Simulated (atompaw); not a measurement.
# Pseudopotential generation, with input and output: Ag

System: silver (Ag, Z = 47), core [Kr], reference valence 4d10 5s0.5 5p0.5, valence charge 11.
Method: PAW (atompaw) potential, PBE, scalar-relativistic, made with atompaw 4.2.0.5.

**Input file**
```
Ag 47
GGA-PBE scalarrelativistic loggrid 1500 logderivrange -3 5 201
5 5 4 0 0 0
5 0 0.5
5 1 0.5
0 0 0
c
c
c
c
v
c
c
c
v
c
v
2
2.90 2.20 2.15 1.80
y
-0.05
n
y
1.55
n
y
-0.2
n
custom rrkj vanderbiltortho sinc
3 -0.5 troulliermartins
2.90
2.15
2.90
2.90
1.35
1.35
```

The lines that ask for output files, and the closing END, are left off the end of the input.

Hardware: 1 CPU thread, shared host.

Command:
```bash
atompaw < Ag.input > Ag.log
```

**Output**
```
 Completed calculations for Ag (AE)

 Exchange-correlation type: GGA, Perdew-Burke-Ernzerhof

 Radial integration grid is logarithmic
 r0 =   1.8425370E-04 h =   8.6599239E-03   n =      1500 rmax =   8.0000000E+01

 Scalar relativistic calculation

 AEatom converged in  34 iterations
   nz     =  47.00
   delta  =       3.473877578837E-15

 All Electron Orbital energies:
  n  l      occupancy      energy
  1  0      2.0000000E+00 -1.8618321E+03
  2  0      2.0000000E+00 -2.7419150E+02
  3  0      2.0000000E+00 -5.0329495E+01
  4  0      2.0000000E+00 -7.0658120E+00
  5  0      5.0000000E-01 -3.7823568E-01
  2  1      6.0000000E+00 -2.4594500E+02
  3  1      6.0000000E+00 -4.1052170E+01
  4  1      6.0000000E+00 -4.3849154E+00
  5  1      5.0000000E-01 -9.3500499E-02
  3  2      1.0000000E+01 -2.6424565E+01
  4  2      1.0000000E+01 -6.2575724E-01

 Total energy
   Total                    :   -10631.93158707738075

 ---
 Completed calculations for Ag (SC)

 Exchange-correlation type: GGA, Perdew-Burke-Ernzerhof

 Radial integration grid is logarithmic
 r0 =   1.8425370E-04 h =   8.6599239E-03   n =      1500 rmax =   8.0000000E+01

 Scalar relativistic calculation

 SCatom converged in   4 iterations
   nz     =  47.00
   delta  =       4.298142328102E-15

 Valence Electron Orbital energies:
  n  l      occupancy      energy
   5  0      5.0000000E-01 -3.7823568E-01
   5  1      5.0000000E-01 -9.3500500E-02
   4  2      1.0000000E+01 -6.2575724E-01

 Total energy
   Total                    :   -10631.93158707813927
   Valence                  :     -355.01560275585655

 PAW parameters:
       lmax =            2
         rc =    2.9014615491587605
        irc =         1117
   rc_shape =    2.2182917030431826
    rc_vloc =    2.1613984412802214
    rc_core =    1.8019691426839481
   Vloc: Norm-conserving Troullier-Martins with l= 3;e=  -5.0000E-01
   Projector type: RRKJ pseudization + Vanderbilt ortho.
   Sinc^2 compensation charge shape zeroed at   2.2183E+00

 Number of basis functions     6
 No.   n  nodes  l      Energy         Cp coeff         Occ
  1    5    4    0   -0.3782357E+00  0.4681044E+02  0.5000000E+00
  2  999    5    0   -0.5000000E-01  0.2534983E+02  0.0000000E+00
  3    5    3    1   -0.9350050E-01  0.1632959E+03  0.5000000E+00
  4  999    4    1    0.1550000E+01  0.5756103E+00  0.0000000E+00
  5    4    1    2   -0.6257572E+00  0.3695328E+03  0.1000000E+02
  6  999    2    2   -0.2000000E+00  0.9100921E+02  0.0000000E+00

 Eigenvalues of overlap operator (in the basis of projectors):
    1       -9.14180337E-02
    2        3.63346149E-02
    3        4.61078183E-01
    4        6.12837519E+01
    5        4.29986114E+03
    6        1.35072419E+05

The overlap operator has at least one negative eigenvalue!
It might be not positive definite...
Program is stopping.
This probably means that your projectors are too similar
or that your PAW basis is incomplete.
Advice: try to change your input parameters (f.i. : reference energies).
```

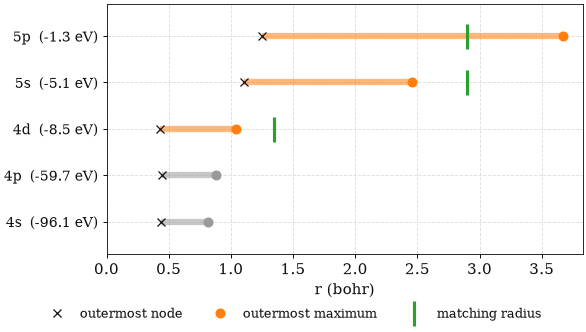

**Figure 1.** Outer shells of the all-electron reference atom: each bar runs from the outermost node (or the nucleus) to the outermost maximum of u(r); the tick is the radius chosen for the pseudo-wave. Shells without a tick have no pseudo-wave of their own. Levels, nodes and maxima are from ld1.x, scalar-relativistic.

- Radii against the shells: 4d: 1.35 bohr, outside the maximum; 5s: 2.90 bohr, outside the maximum; 5p: 2.90 bohr, between node and maximum.

**What the run reported**

```tsv
quantity	value
outcome	ended with an error
wall time	4.6 s
```

**Diagnosis**

The generator stopped with the message “atompaw: The overlap operator has at least one negative eigenvalue!”. In words: the overlap operator built from these waves and projectors is not positive definite.
